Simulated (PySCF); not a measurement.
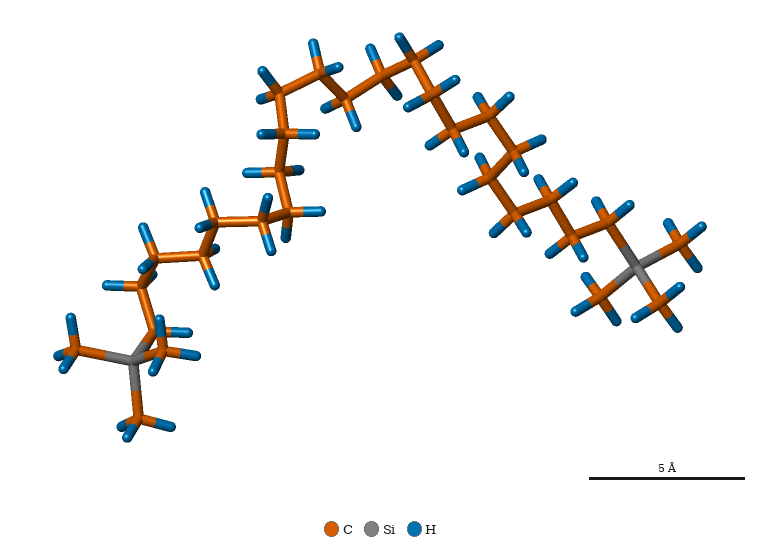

**Figure 1.** The structure (stick view, seen at a tilt). Bond lengths as drawn: C–C 1.53 to 1.54 Å, C–H 1.09 Å and C–Si 1.91 to 1.92 Å.

**NMR shielding calculation, with input and output: C₂₉H₆₄Si₂**

C₂₉H₆₄Si₂, SMILES C[Si](C)(C)CCCCCCCCCCCCCCCCCCCCCCC[Si](C)(C)C, computed with GIAO KT3/pcSseg-1 NMR shielding, non-relativistic, gas phase (PySCF 2.14.0).

The geometry comes from this level: GFN2-xTB. Figures and captions count atoms from 1; the log counts them from 0 in places.

The input
```
{"job": {"kind": "nmr", "xc": "KT3", "basis": "pcSseg-1", "pop": false}, "charge": 0, "multiplicity": 1}
C      8.488111    -0.719123    -3.149929
Si     8.703902    -2.477836    -2.436032
C     10.408674    -2.637581    -1.593116
C      8.647872    -3.704359    -3.898444
C      7.294319    -2.976832    -1.236032
C      7.404122    -2.470043     0.201355
C      7.331013    -0.951531     0.345179
C      6.014046    -0.354770    -0.147679
C      5.905529     1.125665     0.211084
C      4.680978     1.817412    -0.389783
C      3.329864     1.253017     0.056076
C      3.092950     1.242087     1.567149
C      3.123632     2.632761     2.200599
C      2.725697     2.622548     3.684422
C      1.275762     3.034330     3.948346
C      0.247507     2.069772     3.363257
C     -1.179876     2.350397     3.836147
C     -1.723973     3.732657     3.469662
C     -1.706602     4.061252     1.975469
C     -2.454352     3.064969     1.088486
C     -3.942377     2.961087     1.417286
C     -4.729536     2.152557     0.384662
C     -4.353927     0.671975     0.370811
C     -5.143638    -0.142692    -0.655066
C     -6.626928    -0.275270    -0.317219
C     -7.359687    -1.198250    -1.289211
C     -8.844133    -1.317163    -0.953738
Si    -9.831598    -2.459575    -2.131101
C     -9.744799    -1.797577    -3.918991
C     -9.126367    -4.232212    -2.075507
C    -11.650766    -2.485893    -1.555643
H      8.603287     0.053856    -2.397041
H      9.225752    -0.530731    -3.924843
H      7.506761    -0.595458    -3.598754
H     10.555092    -3.636933    -1.193727
H     11.209691    -2.449703    -2.302123
H     10.525672    -1.935504    -0.773655
H      8.791880    -4.727651    -3.565694
H      9.425565    -3.484943    -4.623127
H      7.696052    -3.661427    -4.418630
H      7.262342    -4.067923    -1.197605
H      6.334469    -2.667153    -1.649835
H      6.599103    -2.914321     0.794980
H      8.349722    -2.813183     0.627363
H      7.453279    -0.702279     1.403199
H      8.161390    -0.496548    -0.196829
H      5.185071    -0.905455     0.300725
H      5.944048    -0.462962    -1.230877
H      6.797954     1.639438    -0.156774
H      5.895894     1.236109     1.296895
H      4.724968     2.879496    -0.139538
H      4.734872     1.740359    -1.479106
H      2.544455     1.849179    -0.416819
H      3.229077     0.231558    -0.316883
H      3.842747     0.614120     2.051421
H      2.120091     0.782959     1.751008
H      4.133213     3.036129     2.106118
H      2.457063     3.299080     1.648804
H      3.368790     3.315390     4.232506
H      2.898399     1.626388     4.098336
H      1.116138     4.034033     3.539944
H      1.125500     3.092634     5.030054
H      0.508317     1.052527     3.667892
H      0.284030     2.108879     2.274550
H     -1.214468     2.253187     4.924803
H     -1.838479     1.583367     3.423184
H     -1.144191     4.495958     3.993176
H     -2.749370     3.802981     3.838962
H     -2.149053     5.052421     1.843440
H     -0.671677     4.122260     1.632146
H     -2.347845     3.388467     0.049359
H     -1.987236     2.083983     1.174576
H     -4.361350     3.969888     1.463537
H     -4.073983     2.502519     2.399033
H     -4.561932     2.575092    -0.608987
H     -5.792743     2.250550     0.611240
H     -3.291467     0.575067     0.139280
H     -4.516739     0.250953     1.365952
H     -5.035812     0.317149    -1.640318
H     -4.708558    -1.143984    -0.712002
H     -6.729826    -0.667501     0.697597
H     -7.100824     0.707455    -0.341939
H     -7.245131    -0.812147    -2.303937
H     -6.900060    -2.187981    -1.260240
H     -9.284892    -0.318473    -0.963820
H     -8.942203    -1.680776     0.070975
H     -8.726875    -1.806488    -4.296533
H    -10.346872    -2.401611    -4.591231
H    -10.109760    -0.776661    -3.981410
H     -8.102202    -4.262956    -2.434825
H     -9.709849    -4.906430    -2.695482
H     -9.132652    -4.629220    -1.064644
H    -12.255374    -3.121201    -2.195195
H    -11.740779    -2.862836    -0.541575
H    -12.087738    -1.492297    -1.574929
```

The first line tells a small driver script what to run in PySCF; the rest is the geometry in Å.

Run on 4 CPU threads, shared host.

Run as:
```bash
OMP_NUM_THREADS=4 python <driver script> task.json out
```

What the program printed
```
start: PBE on a coarse grid of 69829 points
cycle   1  E = -1719.5975525991  dE =  1.451e+00  |g| = 1.625e+00  |ddm| = 8.556e+00
cycle   2  E = -1718.5947950205  dE =  1.003e+00  |g| = 2.501e+00  |ddm| = 4.117e+00
cycle   3  E = -1720.3222652321  dE = -1.727e+00  |g| = 1.485e-01  |ddm| = 2.760e+00
cycle   4  E = -1720.3267036003  dE = -4.438e-03  |g| = 6.618e-02  |ddm| = 2.479e-01
cycle   5  E = -1720.3277406808  dE = -1.037e-03  |g| = 1.864e-02  |ddm| = 7.881e-02
cycle   6  E = -1720.3278237625  dE = -8.308e-05  |g| = 4.880e-03  |ddm| = 2.154e-02
final grid: 609361 points
cycle   7  E = -1745.8946697828  dE = -8.866e-02  |g| = 1.722e-01  |ddm| = 6.773e-01
cycle   8  E = -1745.8961399085  dE = -1.470e-03  |g| = 8.022e-02  |ddm| = 1.416e-01
cycle   9  E = -1745.8965390020  dE = -3.991e-04  |g| = 1.429e-02  |ddm| = 5.376e-02
cycle  10  E = -1745.8965945620  dE = -5.556e-05  |g| = 2.003e-03  |ddm| = 1.824e-02
cycle  11  E = -1745.8965983143  dE = -3.752e-06  |g| = 8.633e-04  |ddm| = 2.706e-03
cycle  12  E = -1745.8965978053  dE =  5.090e-07  |g| = 1.401e-04  |ddm| = 1.102e-03
cycle  13  E = -1745.8965985440  dE = -7.387e-07  |g| = 7.006e-05  |ddm| = 2.225e-04
converged SCF energy = -1745.8965985440

GIAO shielding tensors (ppm)
atom      isotropic    diamagn.    paramagn.     s11        s22        s33       span
  0 C      182.676     256.509     -73.833    176.694    181.599    189.734     13.040
  1 Si     361.799     881.963    -520.164    353.669    362.190    369.539     15.870
  2 C      187.363     244.097     -56.734    183.345    187.038    191.706      8.361
  3 C      183.895     249.660     -65.765    177.507    182.561    191.618     14.111
  4 C      166.896     255.543     -88.647    153.024    166.479    181.187     28.163
  5 C      153.595     251.721     -98.127    144.138    152.724    163.922     19.783
  6 C      149.038     257.125    -108.087    135.824    147.191    164.099     28.275
  7 C      154.376     259.082    -104.706    146.425    150.615    166.087     19.662
  8 C      154.647     260.373    -105.726    137.080    152.241    174.620     37.539
  9 C      155.251     259.294    -104.043    142.860    153.308    169.585     26.725
 10 C      154.976     261.421    -106.446    143.113    153.354    168.461     25.349
 11 C      153.289     262.583    -109.294    133.249    151.553    175.065     41.816
 12 C      153.119     257.447    -104.328    132.197    159.434    167.726     35.529
 13 C      151.371     252.085    -100.714    142.387    149.966    161.759     19.372
 14 C      149.263     253.629    -104.366    132.514    149.622    165.653     33.138
 15 C      155.073     257.253    -102.179    134.970    161.476    168.774     33.805
 16 C      155.755     254.046     -98.291    143.001    152.666    171.598     28.597
 17 C      159.943     253.214     -93.271    147.152    160.385    172.291     25.139
 18 C      155.819     254.072     -98.252    143.532    153.030    170.896     27.363
 19 C      155.786     258.052    -102.266    133.393    163.138    170.829     37.436
 20 C      152.044     257.170    -105.126    137.218    153.023    165.891     28.673
 21 C      150.288     258.818    -108.530    134.801    152.392    163.671     28.870
 22 C      150.785     260.683    -109.898    135.428    152.662    164.264     28.836
 23 C      148.852     262.486    -113.634    134.969    145.567    166.020     31.051
 24 C      144.580     261.664    -117.084    120.104    145.185    168.450     48.346
 25 C      153.594     261.272    -107.678    139.382    150.442    170.957     31.575
 26 C      162.082     246.239     -84.157    149.465    156.921    179.858     30.393
 27 Si     362.422     877.451    -515.029    355.965    365.432    365.868      9.903
 28 C      187.034     249.317     -62.283    182.317    186.073    192.712     10.395
 29 C      187.008     252.245     -65.237    182.326    186.030    192.667     10.342
 30 C      184.896     238.837     -53.941    180.853    181.925    191.910     11.056
 31 H       31.649      37.294      -5.645     27.459     30.375     37.113      9.654
 32 H       31.672      24.398       7.274     27.008     29.161     38.847     11.839
 33 H       31.605      44.407     -12.802     27.765     29.992     37.057      9.292
 34 H       31.790      21.460      10.330     27.796     28.942     38.632     10.835
 35 H       31.767      14.188      17.579     27.623     28.822     38.856     11.233
 36 H       31.572      27.475       4.096     26.557     31.041     37.116     10.559
 37 H       31.865      25.771       6.095     27.716     29.404     38.475     10.760
 38 H       31.864      19.715      12.149     27.595     29.078     38.919     11.325
 39 H       31.789      38.522      -6.733     27.394     30.092     37.882     10.488
 40 H       31.022      36.125      -5.104     25.572     30.520     36.972     11.400
 41 H       30.764      47.203     -16.440     26.309     31.649     34.332      8.023
 42 H       29.998      40.776     -10.778     24.909     29.212     35.873     10.963
 43 H       29.918      31.523      -1.605     25.383     29.554     34.817      9.434
 44 H       30.375      34.726      -4.351     24.974     31.202     34.950      9.976
 45 H       30.420      36.323      -5.903     26.675     30.081     34.505      7.831
 46 H       30.634      48.238     -17.604     24.374     31.717     35.810     11.436
 47 H       30.533      46.680     -16.146     24.713     30.862     36.024     11.310
 48 H       30.533      34.855      -4.322     24.930     31.479     35.190     10.260
 49 H       30.291      40.321     -10.030     25.181     31.315     34.377      9.196
 50 H       29.891      39.215      -9.324     24.875     30.337     34.460      9.584
 51 H       30.396      42.457     -12.061     24.988     30.505     35.694     10.706
 52 H       30.393      48.397     -18.004     24.615     30.400     36.166     11.551
 53 H       29.952      50.055     -20.103     24.696     30.848     34.312      9.616
 54 H       30.333      44.819     -14.485     25.206     30.802     34.993      9.787
 55 H       30.304      49.800     -19.495     24.346     30.189     36.378     12.032
 56 H       29.800      36.838      -7.039     23.398     31.343     34.659     11.261
 57 H       31.083      41.620     -10.537     26.925     31.794     34.530      7.605
 58 H       29.693      28.241       1.452     23.522     29.656     35.901     12.379
 59 H       30.771      35.968      -5.197     26.497     31.408     34.408      7.911
 60 H       30.221      35.014      -4.792     25.241     32.019     33.404      8.163
 61 H       30.482      31.348      -0.866     24.529     31.073     35.843     11.314
 62 H       30.651      43.590     -12.939     25.217     31.687     35.050      9.833
 63 H       30.008      47.596     -17.588     23.988     31.264     34.771     10.783
 64 H       30.451      34.012      -3.561     25.363     29.692     36.299     10.935
 65 H       29.867      42.691     -12.824     25.279     29.125     35.197      9.918
 66 H       30.175      30.613      -0.438     25.491     29.699     35.335      9.844
 67 H       30.186      31.437      -1.251     25.482     29.630     35.447      9.965
 68 H       30.399      32.862      -2.463     25.596     29.363     36.238     10.642
 69 H       29.848      41.006     -11.159     25.354     28.955     35.234      9.880
 70 H       30.734      43.849     -13.115     25.253     31.872     35.076      9.823
 71 H       29.886      48.126     -18.239     24.120     31.478     34.062      9.942
 72 H       30.448      33.087      -2.639     24.408     31.618     35.316     10.908
 73 H       30.306      38.809      -8.502     25.092     32.425     33.402      8.310
 74 H       30.824      41.597     -10.773     26.177     31.957     34.338      8.161
 75 H       29.756      36.675      -6.919     23.004     30.594     35.671     12.667
 76 H       29.814      51.065     -21.251     22.829     30.565     36.047     13.218
 77 H       30.820      45.458     -14.637     25.936     32.673     33.853      7.917
 78 H       30.542      47.138     -16.596     25.728     32.386     33.511      7.783
 79 H       30.139      50.117     -19.979     24.100     32.108     34.207     10.107
 80 H       30.802      43.249     -12.446     25.785     32.948     33.673      7.888
 81 H       30.136      41.532     -11.395     24.219     31.398     34.793     10.574
 82 H       30.567      45.264     -14.697     24.352     32.771     34.579     10.227
 83 H       30.539      47.904     -17.365     24.358     32.863     34.396     10.037
 84 H       31.169      29.225       1.944     26.362     32.388     34.756      8.394
 85 H       31.155      32.148      -0.993     26.437     32.290     34.738      8.300
 86 H       31.599      40.836      -9.237     26.950     30.477     37.369     10.418
 87 H       31.804      18.299      13.505     27.531     28.976     38.904     11.372
 88 H       31.870      27.213       4.657     28.029     29.254     38.327     10.298
 89 H       31.591      42.991     -11.400     26.925     30.450     37.399     10.474
 90 H       31.800      20.704      11.095     27.514     29.003     38.882     11.369
 91 H       31.863      32.477      -0.614     28.056     29.215     38.319     10.263
 92 H       31.784      10.129      21.656     27.412     29.019     38.921     11.509
 93 H       31.783      21.290      10.493     27.551     29.688     38.108     10.557
 94 H       31.781      18.377      13.404     27.539     29.692     38.113     10.574
```

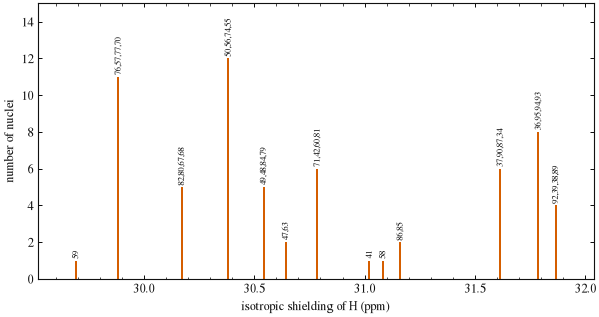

**Figure 2.** Isotropic shieldings of the hydrogen nuclei in this fixed geometry, labelled by atom number; shielding grows to the right, so chemical shift grows to the left. The least shielded is H59 (29.7 ppm), the most shielded H89 (31.9 ppm).

Results in brief

```json
{"quantity": "outcome", "value": "converged"}
{"quantity": "total energy", "value": "−1745.896599 hartree"}
{"quantity": "HOMO", "value": "−6.55 eV"}
{"quantity": "LUMO", "value": "0.16 eV"}
{"quantity": "dipole moment", "value": "0.16 D"}
{"quantity": "isotropic shielding, C", "value": "144.6 to 187.4 ppm"}
{"quantity": "isotropic shielding, Si", "value": "361.8 to 362.4 ppm"}
{"quantity": "isotropic shielding, H", "value": "29.7 to 31.9 ppm"}
{"quantity": "wall time", "value": "49 s (CPU time 2.7 min)"}
{"quantity": "peak memory", "value": "2 GiB"}
```

Hardware used: 4 threads of Intel Xeon Platinum 8488C. The machine was shared with other jobs.
